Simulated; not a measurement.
## Electronic structure of C$_{9}$H$_{8}$O$_{3}$Ru (Ru(C5H4Me)(CO)2(CHO)) in real space

```yaml
atoms:
  - { symbol: Ru, position_ang: [-0.3976, -0.1047, -0.7874] }
  - { symbol: C, position_ang: [0.6262, 0.5803, 1.2017] }
  - { symbol: C, position_ang: [1.8619, 1.4224, 1.3147] }
  - { symbol: C, position_ang: [-0.7252, 1.0401, 1.2329] }
  - { symbol: C, position_ang: [-1.5955, -0.1122, 1.1674] }
  - { symbol: C, position_ang: [-0.7795, -1.2863, 1.1409] }
  - { symbol: C, position_ang: [0.5896, -0.8684, 1.1249] }
  - { symbol: H, position_ang: [2.7049, 0.9887, 0.7436] }
  - { symbol: H, position_ang: [2.1797, 1.4898, 2.3767] }
  - { symbol: H, position_ang: [1.6875, 2.4521, 0.9490] }
  - { symbol: H, position_ang: [-1.0440, 2.0884, 1.2843] }
  - { symbol: H, position_ang: [-2.6921, -0.0911, 1.1836] }
  - { symbol: H, position_ang: [-1.1311, -2.3228, 1.0821] }
  - { symbol: H, position_ang: [1.4625, -1.5317, 1.1020] }
  - { symbol: C, position_ang: [0.9900, 0.3730, -1.9369] }
  - { symbol: O, position_ang: [1.8820, 0.7003, -2.6117] }
  - { symbol: C, position_ang: [-1.6671, 0.6685, -1.9044] }
  - { symbol: O, position_ang: [-2.4745, 1.1838, -2.5704] }
  - { symbol: C, position_ang: [-0.4803, -1.8826, -1.8352] }
  - { symbol: O, position_ang: [0.0257, -2.9071, -1.4288] }
  - { symbol: H, position_ang: [-1.0232, -1.8803, -2.8291] }
```

Geometry: PBE-D4/def2-SVP; core potentials replace the inner electrons of Ru.

Theory: RKS PBE0-D4/def2-TZVP.

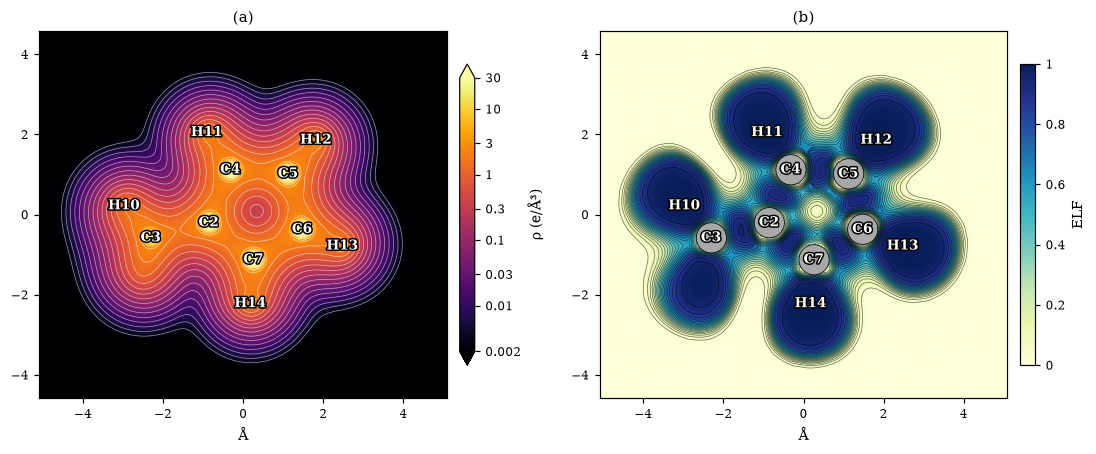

Figure 1. (a) electron density; (b) ELF on the plane of atoms C5, C6 and C7. Grey discs cover the atomic cores in the ELF map.

Q: Read the bonding off the picture.

A: The plane passes through C and H nuclei.
C–C (1.43 Å): the density is about 2 e/Å³ at the midpoint; the ELF peaks at about 0.95 between the atoms, as expected for a covalent bond.
C–H (1.10 Å): ρ is about 2 e/Å³ halfway; the ELF climbs to about 1 towards the hydrogen, as it does in any bond to H: a covalent bond by its length.
C–C (1.50 Å): ρ at the midpoint is about 1.7 e/Å³; the ELF peaks at about 0.95 between the atoms: localised, covalent bonding.

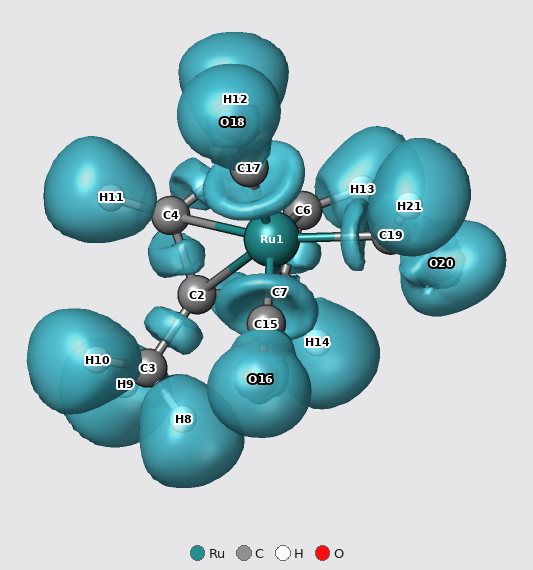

Figure 2. Isosurface of the electron localisation function at 0.75 (cyan), seen at an oblique angle. Core shells and regions of very low density are left out.

Q: Describe the localisation domains.

A: The ELF exceeds this value in six regions between bonded C–C atoms (shared pairs), eight regions around hydrogen nuclei, three lobes of the valence shell of C pointing towards Ru (polar bonds) and three regions on O in which the atom's valence shell and bonds are merged.


C–O (1.17 Å): the ELF peaks at about 0.85 between the atoms (a multiple bond).

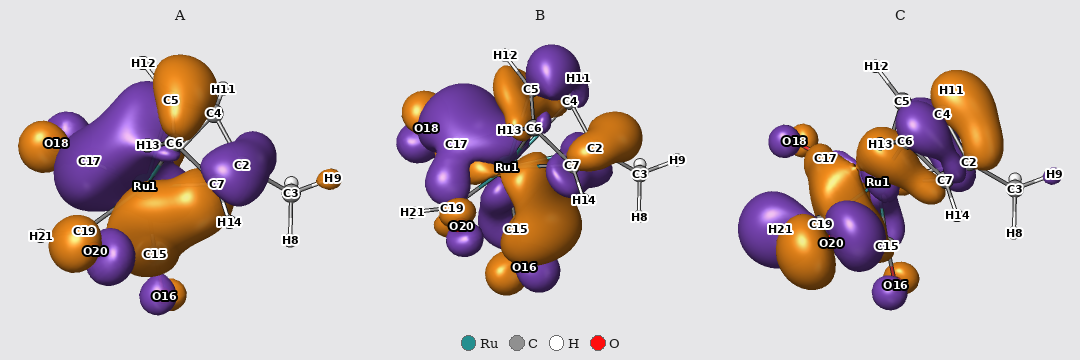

Figure 3. Three frontier orbitals at ±0.08 Å⁻³ᐟ² (orange and purple are the two phases), in no order.

Q: Which picture is the HOMO−1, the HOMO and the LUMO?

A: A is the HOMO−1 (−7.27 eV). By Hirshfeld shares it lies mainly on Ru1 (about 45 %), C5 (about 10 %), C7 (about 10 %), O20 (about 5 %) and C17 (about 5 %). C is the HOMO (−6.11 eV). By Hirshfeld shares it lies mainly on O20 (about 30 %), C19 (about 15 %), Ru1 (about 15 %), H21 (about 10 %) and C4 (about 10 %). B is the LUMO (−1.20 eV). Its weight (Hirshfeld) is mainly on Ru1 (about 25 %), C15 (about 15 %), C17 (about 15 %), O16 (about 5 %), C5 (about 5 %) and C2 (about 5 %).

Q: What is the HOMO–LUMO gap?

A: 4.91 eV between the orbital energies.

Run time: the PBE0-D4/def2-TZVP single point behind this (21 atoms in its input) took 26 s (wall time) on 4 threads of Arm Neoverse V1. Launch command: `dft run in.yaml --threads 4 --pin off --events-out ev --progress --plain --max-ram 6963MiB`. The host was shared with other jobs. The program was a development build.
